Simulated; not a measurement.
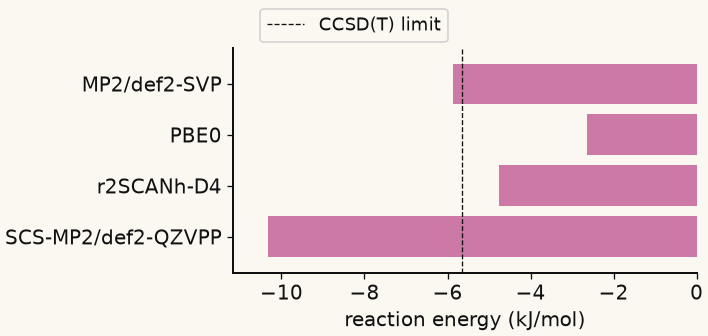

Electronic reaction energy of SiAsH₅ ([SiH3][AsH2]) + CH₄Se (C[SeH]) → CH₅AsSe (C[Se][AsH2]) + SiH₄ ([SiH4]) (SMILES in brackets) at several levels (functionals in def2-TZVPP unless a basis is named), isolated molecules at PBE0-D4 triple-zeta geometries, minima by their frequencies, no zero-point or thermal terms. The line is frozen-core CCSD(T) at the basis limit (MP2 extrapolated from triple and quadruple zeta, plus CCSD(T) less MP2 in a smaller set). No dispersion term is added to PBE0. The distance of MP2/def2-SVP and SCS-MP2/def2-QZVPP to the limit includes basis error.

**Which level comes closest to the line (CCSD(T) limit), and which misses most?**

Closest MP2/def2-SVP (−5.9 kJ/mol), against −5.6 kJ/mol; farthest SCS-MP2/def2-QZVPP (−10.3 kJ/mol).

**Give the values.**

| level | kJ/mol | less CCSD(T) limit |
| --- | --- | --- |
| MP2/def2-SVP | −5.9 | −0.2 |
| PBE0 | −2.6 | 3.0 |
| r2SCANh-D4 | −4.8 | 0.9 |
| SCS-MP2/def2-QZVPP | −10.3 | −4.7 |
| CCSD(T) limit | −5.6 | 0.0 |

Note: no scalar relativity up to krypton; outer-core shells are correlated without core-valence functions, which makes the correlated values less sure.
